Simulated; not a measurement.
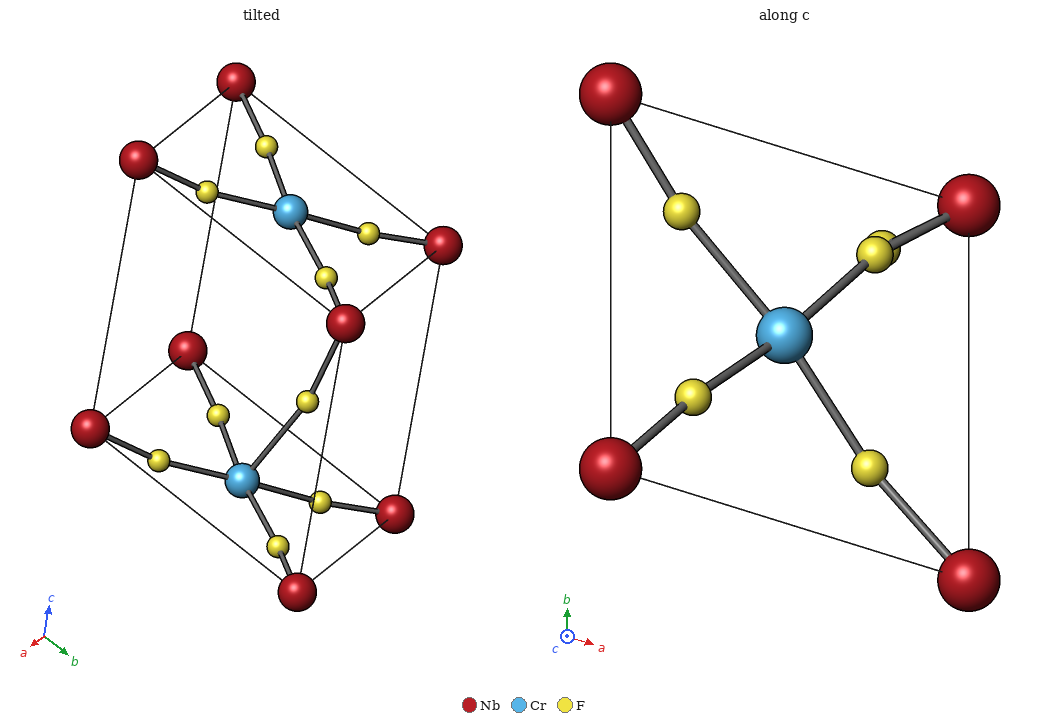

Structure drawing (ball-and-stick), viewed slightly off an axis and along the c axis. The cell (the run's own, in a reduced setting) is drawn as a box. Cell: a = 5.673 Å, b = 5.679 Å, c = 5.895 Å, α = 118.68°, β = 118.44°, γ = 90.03°.

In words:

- The compound is NbCrF$_{5}$.
- No point symmetry survives, so the space group is P1.
- It has 7 atoms to the cell (1 Nb, 1 Cr, 5 F).
- Each Nb atom is coordinated by five F in a distorted square pyramidal arrangement at about 1.8 to 2.1 Å. Cr is coordinated by five F in a distorted square pyramidal arrangement at about 2.1 to 2.5 Å. Each F is bonded to one Nb and one Cr (about 1.8 to 2.1 Å to Nb, 2.1 to 2.5 Å to Cr).
- The bonds build a three-dimensional framework.

Where the cell comes from: a known structure type with an atom taken out, added or moved, with the atoms shaken. No relaxation was applied. It went into a calculation with the program.

At this level of theory the cell isn't at rest (compressed, at 5 GPa and forces up to 5.5 eV/Å), so its distances can differ from those at equilibrium, the more so the softer the solid.

The run behind this (7 atoms in its input) needed 70 s of wall time on one thread (processor not recorded). The program was a development build.
